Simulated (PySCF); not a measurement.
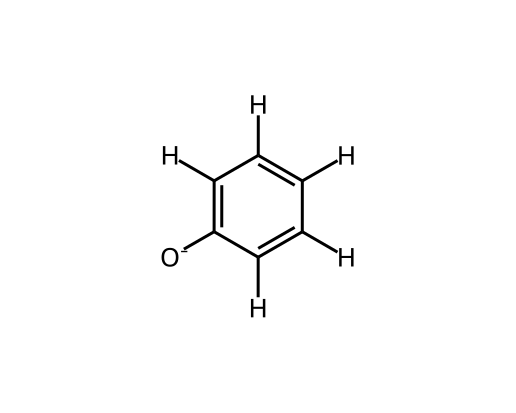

The picture comes from a calculation with PySCF.

The species has charge −1 and is a spin singlet.

Write the SMILES.

Answer. [O-]c1ccccc1

Give the formula, hydrogens included.

Answer. C6H5O, charge -1.

An optimisation with PBE0-D3(BJ)/def2-SVP gave a structure of which point group?

Answer. C2v.

Time and hardware: the PBE0-D3(BJ)/def2-SVP geometry optimisation behind this (12 atoms in its input) took 74 s of wall time on one thread (processor not recorded).
